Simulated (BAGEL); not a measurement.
**GeSiH5Cl (SMILES [SiH3][GeH2][Cl]) at HF/def2-SVP (density fitting with qzvpp-jkfit)**

Aim: the vertical singlet–triplet gap of GeSiH5Cl at HF/def2-SVP (density fitting with qzvpp-jkfit), from 2 runs. 

The results are computed with BAGEL 1.2.2.

**1. The system as given**

The species is GeSiH5Cl (8 atoms), meant as a singlet with charge 0. SMILES: `[SiH3][GeH2][Cl]`. Geometry: relaxed at PBE0-D4/def2-TZVP.

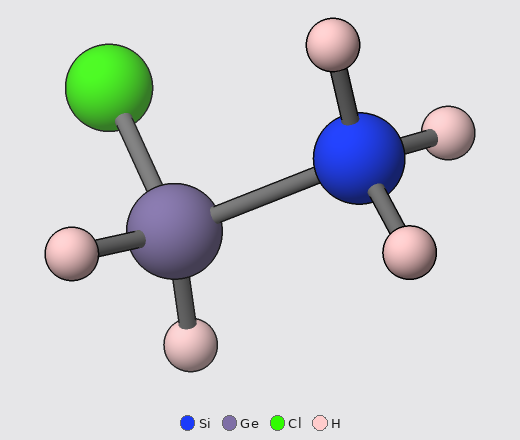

Viewed from a chosen angle; silicon blue, germanium purple, chlorine green, hydrogen pink.

**2. A single-point energy at HF/def2-SVP (density fitting with qzvpp-jkfit)**

Contents of calc.json:

```json
{ "bagel" : [

{
  "title" : "molecule",
  "basis" : "svp",
  "df_basis" : "qzvpp-jkfit",
  "angstrom" : "true",
  "geometry" : [
    { "atom" : "Si", "xyz" : [   -0.863600,    0.827300,   -0.302500 ] },
    { "atom" : "Ge", "xyz" : [    0.738300,   -0.882000,    0.118400 ] },
    { "atom" : "Cl", "xyz" : [    1.963100,   -0.183700,    1.766200 ] },
    { "atom" : "H", "xyz" : [   -1.744900,    0.416200,   -1.427300 ] },
    { "atom" : "H", "xyz" : [   -0.149800,    2.078700,   -0.658900 ] },
    { "atom" : "H", "xyz" : [   -1.678500,    1.035600,    0.920200 ] },
    { "atom" : "H", "xyz" : [    1.703100,   -1.135200,   -1.051200 ] },
    { "atom" : "H", "xyz" : [    0.124600,   -2.213900,    0.579200 ] }
  ]
},
{ "title" : "hf" },
{ "title" : "print", "file" : "orbitals.molden", "orbitals" : "true" }

]}
```

Launch:

```console
$ BAGEL_NUM_THREADS=1 BAGEL calc.json > calc.out
```

What it wrote:

```text
* using 1 threads per process

  ===============================================================
  ===============================================================

  *** Geometry ***

  { "atom" : "Si", "xyz" : [     -1.631967,      1.563370,     -0.571642 ] },
  { "atom" : "Ge", "xyz" : [      1.395185,     -1.666738,      0.223744 ] },
  { "atom" : "Cl", "xyz" : [      3.709721,     -0.347143,      3.337634 ] },
  { "atom" : "H", "xyz" : [     -3.297383,      0.786504,     -2.697206 ] },
  { "atom" : "H", "xyz" : [     -0.283081,      3.928174,     -1.245141 ] },
  { "atom" : "H", "xyz" : [     -3.171905,      1.957000,      1.738926 ] },
  { "atom" : "H", "xyz" : [      3.218393,     -2.145217,     -1.986480 ] },
  { "atom" : "H", "xyz" : [      0.235460,     -4.183665,      1.094529 ] },

  Number of auxiliary basis functions:      612

  Since a DF basis is specified, we compute 2- and 3-index integrals:
    o Being stored without compression. Storage requirement is 0.042 GB

  Number of basis functions:       93
  Number of electrons      :       68

    * METHOD: MOLECULE                             0.66

  *** RHF ***

  === Nuclear Repulsion ===
   338.3656431849

      * DIIS with orbital gradients will be used.

  === RHF iteration (svp) ===
      0      -2826.18925732          0.00703569           0.23
      1      -2826.24093773          0.00253885           0.22
      2      -2826.24677256          0.00100738           0.22
      3      -2826.24763753          0.00023376           0.22
      4      -2826.24767190          0.00003999           0.22
      5      -2826.24767425          0.00000706           0.22
      6      -2826.24767433          0.00000180           0.22
      7      -2826.24767434          0.00000049           0.22
      8      -2826.24767434          0.00000013           0.22
      9      -2826.24767434          0.00000004           0.22
     10      -2826.24767434          0.00000001           0.22
     11      -2826.24767434          0.00000000           0.22
    * SCF iteration converged.

    * Permanent dipole moment:
           (    0.605424,     0.139046,     0.677872) a.u.

    * METHOD: HF                                   3.17

    * METHOD: PRINT                                0.04

  ===============================================================
```

Wall time 4.2 s (1 thread of Arm Neoverse N1, shared host); peak memory 0.17 GiB.

**3. The triplet**

Contents of calc.json:

```json
{ "bagel" : [

{
  "title" : "molecule",
  "basis" : "svp",
  "df_basis" : "qzvpp-jkfit",
  "angstrom" : "true",
  "geometry" : [
    { "atom" : "Si", "xyz" : [      -0.863600,       0.827300,      -0.302500 ] },
    { "atom" : "Ge", "xyz" : [       0.738300,      -0.882000,       0.118400 ] },
    { "atom" : "Cl", "xyz" : [       1.963100,      -0.183700,       1.766200 ] },
    { "atom" : "H", "xyz" : [      -1.744900,       0.416200,      -1.427300 ] },
    { "atom" : "H", "xyz" : [      -0.149800,       2.078700,      -0.658900 ] },
    { "atom" : "H", "xyz" : [      -1.678500,       1.035600,       0.920200 ] },
    { "atom" : "H", "xyz" : [       1.703100,      -1.135200,      -1.051200 ] },
    { "atom" : "H", "xyz" : [       0.124600,      -2.213900,       0.579200 ] }
  ]
},

{ "title" : "uhf", "nopen" : 2 },

{ "title" : "print", "file" : "orbitals.molden", "orbitals" : "true" }

]}
```

Launch:

```console
$ BAGEL_NUM_THREADS=1 BAGEL calc.json > calc.out
```

What it wrote:

```text
* using 1 threads per process

  ===============================================================
  ===============================================================

  *** Geometry ***

  { "atom" : "Si", "xyz" : [     -1.631967,      1.563370,     -0.571642 ] },
  { "atom" : "Ge", "xyz" : [      1.395185,     -1.666738,      0.223744 ] },
  { "atom" : "Cl", "xyz" : [      3.709721,     -0.347143,      3.337634 ] },
  { "atom" : "H", "xyz" : [     -3.297383,      0.786504,     -2.697206 ] },
  { "atom" : "H", "xyz" : [     -0.283081,      3.928174,     -1.245141 ] },
  { "atom" : "H", "xyz" : [     -3.171905,      1.957000,      1.738926 ] },
  { "atom" : "H", "xyz" : [      3.218393,     -2.145217,     -1.986480 ] },
  { "atom" : "H", "xyz" : [      0.235460,     -4.183665,      1.094529 ] },

  Number of auxiliary basis functions:      612

  Since a DF basis is specified, we compute 2- and 3-index integrals:
    o Being stored without compression. Storage requirement is 0.042 GB

  Number of basis functions:       93
  Number of electrons      :       68

    * METHOD: MOLECULE                             0.65

  *** Open-shell HF ***

  === Nuclear Repulsion ===
   338.3656431849

      * DIIS with orbital gradients will be used.

  === UHF iteration (svp) ===
      0      -2825.92485994          0.01439144           0.46
      1      -2825.99508603          0.00675296           0.45
      2      -2826.00915708          0.00322658           0.45
      3      -2826.01327557          0.00112321           0.45
      4      -2826.01497600          0.00060544           0.45
      5      -2826.01555249          0.00035305           0.45
      6      -2826.01619942          0.00018358           0.45
      7      -2826.01638885          0.00013725           0.45
      8      -2826.01654375          0.00008950           0.45
      9      -2826.01660585          0.00006191           0.45
     10      -2826.01663730          0.00003494           0.45
     11      -2826.01664365          0.00002290           0.45
     12      -2826.01664713          0.00001398           0.45
     13      -2826.01664859          0.00000885           0.45
     14      -2826.01664918          0.00000604           0.45
     15      -2826.01664941          0.00000451           0.45
     16      -2826.01664958          0.00000325           0.45
     17      -2826.01664968          0.00000202           0.45
     18      -2826.01664970          0.00000156           0.45
     19      -2826.01664971          0.00000118           0.45
     20      -2826.01664972          0.00000084           0.45
     21      -2826.01664973          0.00000059           0.45
     22      -2826.01664973          0.00000038           0.45
     23      -2826.01664973          0.00000023           0.45
     24      -2826.01664973          0.00000012           0.45
     25      -2826.01664973          0.00000008           0.45
     26      -2826.01664973          0.00000006           0.45
     27      -2826.01664973          0.00000004           0.45
     28      -2826.01664973          0.00000003           0.45
     29      -2826.01664973          0.00000003           0.45
     30      -2826.01664973          0.00000002           0.45
     31      -2826.01664973          0.00000001           0.45
    * SCF iteration converged.

    * S^2 (UHF) is 2.0135

    * Permanent dipole moment:
           (    0.820492,    -0.313292,     0.587079) a.u.

    * METHOD: UHF                                 14.91

    * METHOD: PRINT                                0.04

  ===============================================================
```

It took 16 s on 1 thread of Arm Neoverse N1, shared host; peak memory 0.17 GiB.

**4. Results**

At HF/def2-SVP (density fitting with qzvpp-jkfit):

| quantity | value |
| --- | --- |
| singlet: total energy | -2826.24767 Eh |
| singlet: dipole moment | 2.34 D |
| singlet: HOMO energy | -10.87 eV |
| singlet: LUMO energy | 2.90 eV |
| singlet: HOMO–LUMO gap | 13.77 eV |
| triplet: total energy | -2826.01665 Eh |
| triplet: dipole moment | 2.69 D |
| triplet: ⟨S²⟩ | 2.014 |
| vertical energy of the triplet above the singlet | 6.286 eV |

What this shows: At this shape the triplet lies 6.29 eV (607 kJ/mol) above the singlet.
